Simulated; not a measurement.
# CO on Ir(100): change of the work function

Wanted: Δφ(θ) for CO/Ir(100), starting from the hollow site.

Program: an electronic-structure code. Level of theory: plane-wave DFT, PBE, built-in PAW. Results are calculated unless marked as measured.

### Step 1. Set-up

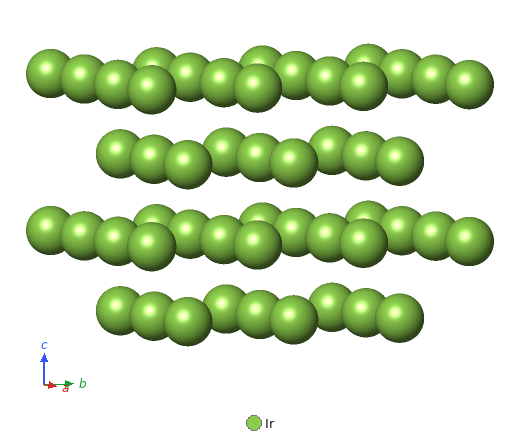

Start, viewed from the side, with the c axis up; iridium green. 3×3×1 cells are drawn. Some periodic images of atoms are drawn too.

The cell holds 4 atoms: 4 Ir. Its edges and angles: a = 2.715 Å, b = 2.715 Å, c = 23.760 Å, α = 90.0°, β = 90.0°, γ = 90.0°. Vacuum lies along c.

### Step 2. The clean slab

The bare slab comes first, as the zero from which every change is counted. The two lowest layers are held at bulk places and the upper ones relax. The dipole correction removes the false field that a one-sided slab makes across the periodic vacuum, so each face gets a flat vacuum level of its own.

Input file input.yaml:

```yaml
crystal:
  lattice:
    - [2.7152900398, 0.0, 0.0]
    - [0.0, 2.7152900398, 0.0]
    - [0.0, 0.0, 23.76]
  atoms:
    - { symbol: Ir, position: [0.5, 0.5, 0.3787878788] }
    - { symbol: Ir, position: [0.0, 0.0, 0.4595959596] }
    - { symbol: Ir, position: [0.5, 0.5, 0.5404040404] }
    - { symbol: Ir, position: [0.0, 0.0, 0.6212121212] }
kpoints:
  mp_grid: { grid: [11, 11, 1] }
hamiltonian:
  xc: pbe
scf:
  occupations: { method: fermi_dirac, width: 0.1 }
  convergence: { dr2_threshold: 1.0e-08 }
efield:
  axis: 3
  dipole_correction: true
  ramp_position: 0.97
  ramp_width: 0.06
relax:
  f_tol: 0.02
  max_steps: 60
  constraints: [{ sites: [0, 1] }]
output:
  write_potential: true
  write_density: true
  volumetric_format: npy
```

Launch:

```
$ dft run input.yaml --threads 4 --pin off --max-ram 12288MiB --backend cpu --events-out ev --progress --plain --runs-dir out
```

Numbers of over 12 decimals in the logs are rounded to 6 here.

Output:

```text
Engine: dft, aarch64-unknown-linux-gnu
Pseudopotentials: kind: paw
Pseudopotential: Ir, paw, valence charge 17, recommended cutoff 420 eV (normal), Ir.paw
Functional definition: PBE
  parameter kappa = 0.804
  parameter beta = 0.066725
  exchange = pbe_x(kappa = kappa, mu = beta*pi^2/3)
  correlation = pbe_c(beta = beta)
Crystal: 4 atoms, lattice volume = 175.178 Å³
Basis set: ecut = 420 eV, 3491 PW (Γ), exchange–correlation on 40×40×320 points (8 copies of the dense FFT grid, shifted against one another)
Bands: 41, of which v1, the nominal top of the filled ones, is band 34 counted from 1 (33 counted from 0)
Symmetry: 8 space group operations
k-points: 21 of 121
Non-local potential: Ir, projectors of the file, l = 0: 3, l = 1: 2, l = 2: 2, l = 3: 1
PAW form: soft (Blöchl's): semilocal exchange-correlation on the pseudo side does not see the compensation charge
PAW one-centre angular grid: Ir, 590 points (default); XC on 64 Gauss nodes
Initial density: superposition of atomic densities (neutral atoms: chi_scale 0, normalization atom), corrected by the library's trained network
Initial wavefunctions: pseudopotential atomic-orbital guess
Functional: x = pbe(κ = 0.804, μ = 0.219515), c = pbe(β = 0.066725)
SCF iter   1: F=—  HF=-47738.584378 eV  |F-HF|=—  |Δ(HF+E_count)|=         —  Δρ=7.02e-3  dr2=6.47e-1  ethr=1.77e-3  p=0.000 e·Å  D=3.95e-14 V/Å  ΔV_dip=-0.00 eV  dr2_dipole=9.02e-7  V_vac-E_F(+/−)=5.13/5.13 eV  ⟨swp⟩=8.0  Hψ=3854  notcnv=0
efield: sawtooth ramp at fractional position 0.9700 (set: `efield.ramp_position`, or a place that a band, a saddle search or an elastic batch's reference lends), width 0.0600; the density the first Hamiltonian is built on has a dipole p = 0.000 e·Å; the dipole correction subtracts the counter field D = 3.95e-14 V/Å, which shifts the + side's vacuum level by -0.00 eV against the − side's; the planar-averaged density in the ramp window peaks in size at 9.4e-7 e/Å³
preconditioner: auto → LDOS  [metal: Δε(μ)=0.019 eV  Ē_g=5.964 eV  σ=0.100 eV  W_gap=0.05  n_scr=28 (ndim 8)  ℏωp=16.8 eV  f_vac=0.604  D(μ)=5.51/eV (n_scr^D=38)  β→1.0]
SCF iter   2: F=—  HF=-47738.564760 eV  |F-HF|=—  |Δ(HF+E_count)|=   1.96e-2  Δρ=3.60e-3  dr2=3.62e-2  ethr=9.52e-4  p=-0.000 e·Å  D=-5.24e-5 V/Å  ΔV_dip=0.00 eV  dr2_dipole=8.06e-7  V_vac-E_F(+/−)=5.47/5.47 eV  ⟨swp⟩=2.4  Hψ=1196  notcnv=0  defer=1
SCF iter   3: F=—  HF=-47738.564211 eV  |F-HF|=—  |Δ(HF+E_count)|=   5.49e-4  Δρ=2.20e-3  dr2=2.18e-2  ethr=5.32e-5  p=-0.000 e·Å  D=-8.48e-6 V/Å  ΔV_dip=0.00 eV  dr2_dipole=7.94e-8  V_vac-E_F(+/−)=5.45/5.45 eV  ⟨swp⟩=3.1  Hψ=1782  notcnv=0  defer=1
SCF iter   4: F=—  HF=-47738.560125 eV  |F-HF|=—  |Δ(HF+E_count)|=   4.09e-3  Δρ=3.44e-4  dr2=3.36e-4  ethr=3.20e-5  p=-0.000 e·Å  D=-1.22e-5 V/Å  ΔV_dip=0.00 eV  dr2_dipole=3.89e-8  V_vac-E_F(+/−)=5.51/5.51 eV  ⟨swp⟩=2.0  Hψ=1265  notcnv=0  defer=1
SCF iter   5: F=—  HF=-47738.560137 eV  |F-HF|=—  |Δ(HF+E_count)|=   1.26e-5  Δρ=1.58e-4  dr2=1.77e-4  ethr=4.94e-7  p=-0.000 e·Å  D=-6.35e-6 V/Å  ΔV_dip=0.00 eV  dr2_dipole=6.19e-9  V_vac-E_F(+/−)=5.53/5.53 eV  ⟨swp⟩=3.0  Hψ=1658  notcnv=0  defer=1
SCF iter   6: F=—  HF=-47738.560118 eV  |F-HF|=—  |Δ(HF+E_count)|=   1.93e-5  Δρ=5.79e-5  dr2=8.80e-6  ethr=2.60e-7  p=-0.000 e·Å  D=-8.23e-7 V/Å  ΔV_dip=0.00 eV  dr2_dipole=2.86e-10  V_vac-E_F(+/−)=5.55/5.55 eV  ⟨swp⟩=2.0  Hψ=1260  notcnv=0  defer=1
SCF iter   7: F=—  HF=-47738.560160 eV  |F-HF|=—  |Δ(HF+E_count)|=   4.15e-5  Δρ=1.69e-5  dr2=6.58e-7  ethr=1.29e-8  p=-0.000 e·Å  D=-2.67e-7 V/Å  ΔV_dip=0.00 eV  dr2_dipole=1.72e-10  V_vac-E_F(+/−)=5.55/5.55 eV  ⟨swp⟩=2.8  Hψ=1533  notcnv=0  defer=1
SCF iter   8: F=—  HF=-47738.560161 eV  |F-HF|=—  |Δ(HF+E_count)|=   1.75e-6  Δρ=5.60e-6  dr2=7.29e-8  ethr=9.67e-10  p=-0.000 e·Å  D=-9.17e-8 V/Å  ΔV_dip=0.00 eV  dr2_dipole=1.41e-11  V_vac-E_F(+/−)=5.55/5.55 eV  ⟨swp⟩=2.4  Hψ=1435  notcnv=0  defer=1
SCF iter   9: F=-47738.560162 eV  HF=-47738.560161 eV  |F-HF|=1.85e-8  |Δ(HF+E_count)|=   9.74e-8  Δρ=1.56e-6  dr2=4.84e-9  ethr=1.47e-11  p=-0.000 e·Å  D=-5.29e-8 V/Å  ΔV_dip=0.00 eV  dr2_dipole=1.64e-12  V_vac-E_F(+/−)=5.55/5.55 eV  ⟨swp⟩=11.0  Hψ=6817  notcnv=0
SCF 1 converged in 9 iterations: F = -47738.560162 eV  dr2 = 4.84e-9
  greatest PAW one-centre occupation: 1.000 electrons in one spin orbital (limit 2), on the Ir atom at site 1 (counted from 0), in its partial waves of l = 0
relax step   1: F+E_penalty+E_count = -47738.56016151 eV  Δ(F+E_penalty+E_count) = +0.000e0 eV  max|allowed force component| = 8.575e-1 eV/Å  Δτ_max = 0.0000 Å  (9 SCF iters, accepted)
Initial density: handed on by an earlier stage of this run
Initial wavefunctions: those handed on with the density
iter 1 solved again at ethr=2.87e-4 eV; its pass at ethr=3.10e-3 eV (dr2=1.95e-1 eV) is discarded
SCF iter   1: F=—  HF=-47738.577530 eV  |F-HF|=—  |Δ(HF+E_count)|=         —  Δρ=5.24e-3  dr2=1.84e-1  ethr=2.87e-4  p=0.000 e·Å  D=1.70e-8 V/Å  ΔV_dip=-0.00 eV  dr2_dipole=5.01e-2  V_vac-E_F(+/−)=5.53/5.53 eV  ⟨swp⟩=2.0  Hψ=3250  notcnv=0  defer=1
efield: sawtooth ramp at fractional position 0.9700 (set: `efield.ramp_position`, or a place that a band, a saddle search or an elastic batch's reference lends), width 0.0600; the density the first Hamiltonian is built on has a dipole p = 0.000 e·Å; the dipole correction subtracts the counter field D = 1.70e-8 V/Å, which shifts the + side's vacuum level by -0.00 eV against the − side's; the planar-averaged density in the ramp window peaks in size at 5.0e-6 e/Å³
preconditioner: auto → LDOS  [metal: Δε(μ)=0.011 eV  Ē_g=6.069 eV  σ=0.100 eV  W_gap=0.03  n_scr=28 (ndim 8)  ℏωp=16.8 eV  f_vac=0.605  D(μ)=5.74/eV (n_scr^D=38)  β→1.0]
SCF iter   2: F=—  HF=-47738.577158 eV  |F-HF|=—  |Δ(HF+E_count)|=   3.73e-4  Δρ=2.77e-3  dr2=3.07e-2  ethr=2.71e-4  p=0.002 e·Å  D=2.18e-3 V/Å  ΔV_dip=-0.05 eV  dr2_dipole=1.14e-4  V_vac-E_F(+/−)=5.53/5.58 eV  ⟨swp⟩=2.0  Hψ=1377  notcnv=0  defer=1
SCF iter   3: F=—  HF=-47738.569072 eV  |F-HF|=—  |Δ(HF+E_count)|=   8.09e-3  Δρ=5.76e-4  dr2=1.57e-3  ethr=4.51e-5  p=0.001 e·Å  D=8.77e-4 V/Å  ΔV_dip=-0.02 eV  dr2_dipole=2.30e-4  V_vac-E_F(+/−)=5.56/5.58 eV  ⟨swp⟩=2.4  Hψ=1384  notcnv=0  defer=1
SCF iter   4: F=—  HF=-47738.568828 eV  |F-HF|=—  |Δ(HF+E_count)|=   2.44e-4  Δρ=1.79e-4  dr2=1.32e-4  ethr=2.31e-6  p=0.001 e·Å  D=8.01e-4 V/Å  ΔV_dip=-0.02 eV  dr2_dipole=1.18e-5  V_vac-E_F(+/−)=5.56/5.58 eV  ⟨swp⟩=2.9  Hψ=1579  notcnv=0  defer=1
[...]
SCF iter   2: F=—  HF=-47738.586947 eV  |F-HF|=—  |Δ(HF+E_count)|=   1.01e-3  Δρ=1.24e-3  dr2=7.43e-3  ethr=9.36e-5  p=-0.000 e·Å  D=-9.14e-5 V/Å  ΔV_dip=0.00 eV  dr2_dipole=4.11e-4  V_vac-E_F(+/−)=5.58/5.58 eV  ⟨swp⟩=2.0  Hψ=1370  notcnv=0  defer=1
SCF iter   3: F=—  HF=-47738.585300 eV  |F-HF|=—  |Δ(HF+E_count)|=   1.65e-3  Δρ=2.94e-4  dr2=4.73e-4  ethr=1.09e-5  p=0.000 e·Å  D=3.75e-4 V/Å  ΔV_dip=-0.01 eV  dr2_dipole=1.06e-4  V_vac-E_F(+/−)=5.57/5.58 eV  ⟨swp⟩=2.8  Hψ=1483  notcnv=0  defer=1
SCF iter   4: F=—  HF=-47738.585262 eV  |F-HF|=—  |Δ(HF+E_count)|=   3.87e-5  Δρ=8.64e-5  dr2=2.12e-5  ethr=6.96e-7  p=0.000 e·Å  D=3.21e-4 V/Å  ΔV_dip=-0.01 eV  dr2_dipole=2.28e-6  V_vac-E_F(+/−)=5.57/5.58 eV  ⟨swp⟩=2.4  Hψ=1401  notcnv=0  defer=1
SCF iter   5: F=—  HF=-47738.585282 eV  |F-HF|=—  |Δ(HF+E_count)|=   1.98e-5  Δρ=3.51e-5  dr2=1.43e-6  ethr=3.12e-8  p=0.000 e·Å  D=3.84e-4 V/Å  ΔV_dip=-0.01 eV  dr2_dipole=1.89e-9  V_vac-E_F(+/−)=5.57/5.58 eV  ⟨swp⟩=2.3  Hψ=1298  notcnv=0  defer=1
SCF iter   6: F=—  HF=-47738.585293 eV  |F-HF|=—  |Δ(HF+E_count)|=   1.10e-5  Δρ=9.20e-6  dr2=2.52e-7  ethr=2.11e-9  p=0.000 e·Å  D=4.40e-4 V/Å  ΔV_dip=-0.01 eV  dr2_dipole=2.57e-9  V_vac-E_F(+/−)=5.56/5.58 eV  ⟨swp⟩=2.2  Hψ=1520  notcnv=0  defer=1
SCF iter   7: F=—  HF=-47738.585293 eV  |F-HF|=—  |Δ(HF+E_count)|=   4.83e-7  Δρ=3.72e-6  dr2=4.57e-8  ethr=3.71e-10  p=0.000 e·Å  D=4.57e-4 V/Å  ΔV_dip=-0.01 eV  dr2_dipole=1.22e-11  V_vac-E_F(+/−)=5.56/5.57 eV  ⟨swp⟩=2.6  Hψ=1464  notcnv=0  defer=1
SCF iter   8: F=-47738.585293 eV  HF=-47738.585293 eV  |F-HF|=1.40e-8  |Δ(HF+E_count)|=   5.83e-8  Δρ=1.26e-6  dr2=5.38e-9  ethr=1.47e-11  p=0.000 e·Å  D=4.76e-4 V/Å  ΔV_dip=-0.01 eV  dr2_dipole=2.68e-10  V_vac-E_F(+/−)=5.56/5.57 eV  ⟨swp⟩=11.1  Hψ=6625  notcnv=0
SCF 3 converged in 8 iterations: F = -47738.585293 eV  dr2 = 5.38e-9
relax step   3: F+E_penalty+E_count = -47738.58529312 eV  Δ(F+E_penalty+E_count) = -1.642e-2 eV  max|allowed force component| = 3.401e-2 eV/Å  Δτ_max = 0.0287 Å  (8 SCF iters, accepted)
[...]
relax step   4: F+E_penalty+E_count = -47738.58520070 eV  Δ(F+E_penalty+E_count) = +9.242e-5 eV  max|allowed force component| = 2.848e-2 eV/Å  Δτ_max = 0.0091 Å  (7 SCF iters, rejected (line search))
SCF iter   1: F=—  HF=-47738.585387 eV  |F-HF|=—  |Δ(HF+E_count)|=         —  Δρ=3.78e-4  dr2=1.21e-3  ethr=1.42e-5  p=0.000 e·Å  D=5.01e-4 V/Å  ΔV_dip=-0.01 eV  dr2_dipole=3.97e-4  V_vac-E_F(+/−)=5.56/5.57 eV  ⟨swp⟩=2.1  Hψ=1721  notcnv=0  defer=1
efield: sawtooth ramp at fractional position 0.9700 (set: `efield.ramp_position`, or a place that a band, a saddle search or an elastic batch's reference lends), width 0.0600; the density the first Hamiltonian is built on has a dipole p = 0.000 e·Å; the dipole correction subtracts the counter field D = 5.01e-4 V/Å, which shifts the + side's vacuum level by -0.01 eV against the − side's; the planar-averaged density in the ramp window peaks in size at 4.2e-6 e/Å³
preconditioner: auto → LDOS  [metal: Δε(μ)=0.027 eV  Ē_g=6.023 eV  σ=0.100 eV  W_gap=0.07  n_scr=28 (ndim 8)  ℏωp=16.8 eV  f_vac=0.604  D(μ)=5.74/eV (n_scr^D=38)  β→1.0]
SCF iter   2: F=—  HF=-47738.585325 eV  |F-HF|=—  |Δ(HF+E_count)|=   6.21e-5  Δρ=1.09e-4  dr2=1.02e-4  ethr=1.77e-6  p=0.000 e·Å  D=4.51e-4 V/Å  ΔV_dip=-0.01 eV  dr2_dipole=2.77e-5  V_vac-E_F(+/−)=5.56/5.57 eV  ⟨swp⟩=2.0  Hψ=1367  notcnv=0  defer=1
SCF iter   3: F=—  HF=-47738.585329 eV  |F-HF|=—  |Δ(HF+E_count)|=   4.04e-6  Δρ=8.07e-5  dr2=2.26e-5  ethr=1.50e-7  p=0.000 e·Å  D=4.68e-4 V/Å  ΔV_dip=-0.01 eV  dr2_dipole=4.24e-8  V_vac-E_F(+/−)=5.56/5.57 eV  ⟨swp⟩=3.0  Hψ=1693  notcnv=0  defer=1
SCF iter   4: F=—  HF=-47738.585340 eV  |F-HF|=—  |Δ(HF+E_count)|=   1.13e-5  Δρ=1.43e-5  dr2=7.69e-7  ethr=3.33e-8  p=0.000 e·Å  D=4.52e-4 V/Å  ΔV_dip=-0.01 eV  dr2_dipole=1.37e-8  V_vac-E_F(+/−)=5.56/5.57 eV  ⟨swp⟩=2.4  Hψ=1450  notcnv=0  defer=1
SCF iter   5: F=—  HF=-47738.585351 eV  |F-HF|=—  |Δ(HF+E_count)|=   1.08e-5  Δρ=4.45e-6  dr2=3.67e-8  ethr=1.13e-9  p=0.000 e·Å  D=4.70e-4 V/Å  ΔV_dip=-0.01 eV  dr2_dipole=1.36e-9  V_vac-E_F(+/−)=5.56/5.57 eV  ⟨swp⟩=2.5  Hψ=1580  notcnv=0  defer=1
SCF iter   6: F=-47738.585351 eV  HF=-47738.585351 eV  |F-HF|=3.20e-8  |Δ(HF+E_count)|=   1.94e-7  Δρ=1.42e-6  dr2=7.63e-9  ethr=1.47e-11  p=0.000 e·Å  D=4.75e-4 V/Å  ΔV_dip=-0.01 eV  dr2_dipole=3.51e-10  V_vac-E_F(+/−)=5.56/5.57 eV  ⟨swp⟩=10.8  Hψ=6610  notcnv=0
SCF 5 converged in 6 iterations: F = -47738.585351 eV  dr2 = 7.63e-9
relax step   5: F+E_penalty+E_count = -47738.58535135 eV  Δ(F+E_penalty+E_count) = -5.823e-5 eV  max|allowed force component| = 3.086e-4 eV/Å  Δτ_max = 0.0035 Å  (6 SCF iters, accepted)
NSCF: frozen V_eff on 21 k-points
the band table was solved once a step of the walk had ended and its energy, with any forces and stress, was formed, with the checks that follow a solve (4279 applications of the Hamiltonian). They found nothing against the state; the energy, forces and stress were not computed again (output.eigenvalues in the input reference)
WARN: The output density's exchange-correlation potential varies sharply where the density is thin. Do not read a vacuum level from v_tot or v_xc, or from such a field of the output density. On a cell that repeats whose density bears no net charge and no dipole along the vacuum's axis use v_es (v_loc + v_h of the components); under efield.dipole_correction with no amplitude use v_es + v_field, which holds any externa [...]
SCF converged after 6 iterations
Free energy (F): -47738.585351 eV
Harris-Foulkes:  -47738.585351 eV  (|F-HF|=3.20e-8)
Internal energy: -47738.399720 eV  (E = F + TS)
E sigma→0 (E₀):  -47738.492536 eV
Entropy (-TS):   -0.185631 eV (-46.408 meV/atom)
Fermi energy:    4.533024 eV
Dipole field:    D = 0.000448 V/Å  (p = 0.000434 e·Å, saw-weighted, corrected)
Work function:   Φ+ = 5.5623 eV   Φ− = 5.5729 eV
Levels:          The Fermi level and band energies are counted from a zero that moves with the ramp; work functions are not
--- Per-component energies (eV) ---
  E_band       = -1742.847619
  E_kinetic    = 2485.639137
  E_local      = -108957.000603  (includes V_loc(G=0)·N_el)
  E_nonlocal   = 292.594751
  E_hartree    = 53278.981396
  E_xc         = -1067.334510
  E_vxc        = -1194.110120  (∫ρ·V_xc dr)
  E_paw        = -36893.863222  (= ΣΔE_a)
  E_vpaw       = -927.939207  (= ΣTr[D̂ρ^β])
  E_aug_tail   = 0.000225  (compensation charges beyond the density's cutoff)
  E_efield     = 0.000000  (sawtooth field / dipole correction)
  E_vefield    = -0.000236  (∫n·V_field dr)
  E_ewald      = 43122.583107
  E_smearing   = -0.185631  (= −TS)
  E_closure    = -0.000000  (closes the sum)
  Σ components = -47738.585351   (vs F -47738.585351, Δ=0.00e0)
--- Forces (eV/Å), atoms counted from 1 ---
  atom   1  Ir     0.00000000     0.00000000     0.62766888
  atom   2  Ir     0.00000000     0.00000000    -0.62706372
  atom   3  Ir    -0.00000000     0.00000000    -0.00030859
  atom   4  Ir    -0.00000000     0.00000000    -0.00027232
  max |Σ_I F_I| component: 2.42e-5 eV/Å
--- Band table (eV; the first three rows and the last of 21) ---
  k-point 0: bands = [... 30 lower, 3.1853, 3.6896, 4.3762, 4.4577, 4.4577, 4.6555, 5.3321, 5.5797, ... 3 higher]
  k-point 1: bands = [... 30 lower, 3.2180, 3.5807, 3.6199, 3.8227, 4.5951, 4.8457, 5.0581, 5.4072, ... 3 higher]
  k-point 2: bands = [... 30 lower, 3.1187, 3.3343, 3.3944, 3.4710, 4.3844, 4.6736, 4.7374, 5.3763, ... 3 higher]
  k-point 20: bands = [... 30 lower, 4.9491, 5.0186, 5.5535, 5.8362, 6.3439, 6.5302, 7.4516, 8.8027, ... 3 higher]
--- Relaxed structure (5 steps of the walk, 4 accepted, 0 SCFs on fresh bases) ---
  F+E_penalty+E_count = -47738.58535135 eV   max|allowed force component| = 3.086e-4 eV/Å
  atoms:
    - { symbol: Ir, position: [0.5, 0.5, 0.3787878788] }
    - { symbol: Ir, position: [0.0, 0.0, 0.4595959596] }
    - { symbol: Ir, position: [0.5, 0.5, 0.542406] }
    - { symbol: Ir, position: [0, 0.0, 0.620517] }
```

Run time: 21 s. Hardware: 4 threads of Arm Neoverse V1, shared host; peak memory 0.49 GiB; 82 s of CPU time.

The steps of the relaxation:

```tsv
step	energy less that of the first step (eV)	largest force component (eV/Å)
1	0.0000	0.8575
2	-0.0087	0.6937
3	-0.0251	0.0340
4	-0.0250	0.0285
5	-0.0252	0.0003
```

Relaxation step 4 was tried and not accepted.

The run keeps the 8 symmetry operations that it works with, so distortions that break them were not tested.

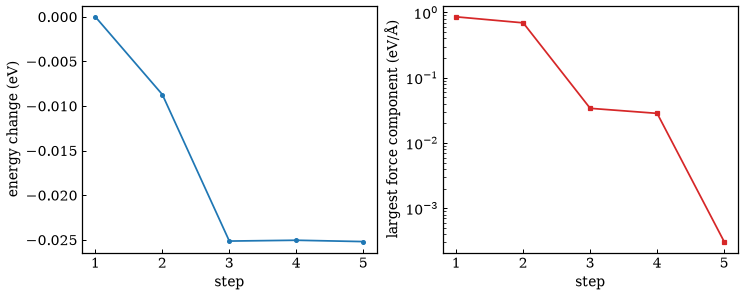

Energy and largest force along the relaxation.

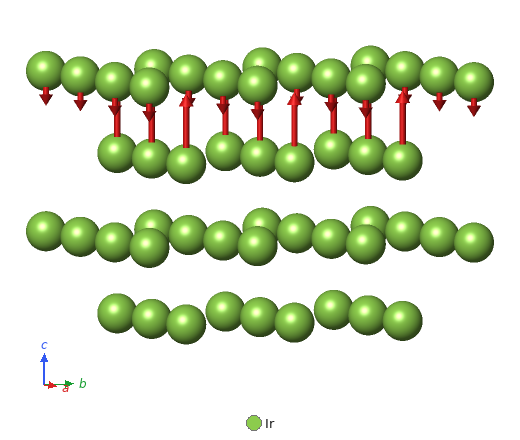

Displacements in the relaxation, exaggerated; the longest in the cell stands for 0.05 Å. 3×3×1 cells are drawn. Some periodic images of atoms are drawn too.

The atoms that moved most (Å):

```tsv
atom	dx	dy	dz	length
Ir3	0.000	0.000	0.048	0.048
Ir4	0.000	0.000	-0.017	0.017
```

This step gave:

* energy at zero smearing: -47738.4925 eV
* work function, upper face: 5.562 eV
* dipole along the normal: 4.34e-4 e·Å

Running mean over 1.92 Å of the planar mean; the ramp of the sawtooth is left out. Electron's electrostatic potential energy less the Fermi level against z:

```tsv
z (Å)	electron's electrostatic potential energy less the Fermi level (eV)
3	5.57
4	5.57
5	5.57
6	5.52
7	4.75
8	-3.50
9	-12.3
10	-13.2
11	-13.3
12	-13.0
13	-13.7
14	-13.9
15	-11.5
16	-0.288
17	5.14
18	5.53
19	5.56
20	5.56
```

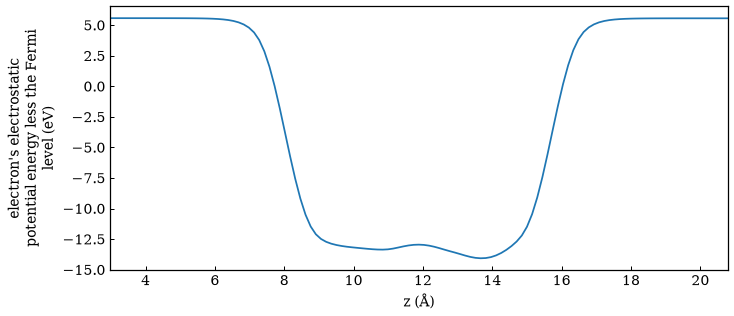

Electron's electrostatic potential energy less the Fermi level against z.

The relaxation took 5 steps and lowered the energy by 0.025 eV; the largest force on the free atoms ends at 3.1e-4 eV/Å.

The work function of the upper face is 5.56 eV.

(Continued in part 2 of 5.)

[Logs are printed without paths, hosts, clocks, repeated set-up lines and the standing remarks that a program may print on its own settings, such as how far it seeks lower states.]

[Hosts, paths, dates, database ids (printed as entryN), source tags and the programs' standing remarks are cut or masked in the printed files.]

[Maps of the electrostatic potential energy from the program leave out the sawtooth potential of an applied field or a dipole correction, so their vacuum need not be flat; planar profiles and work functions include it.]
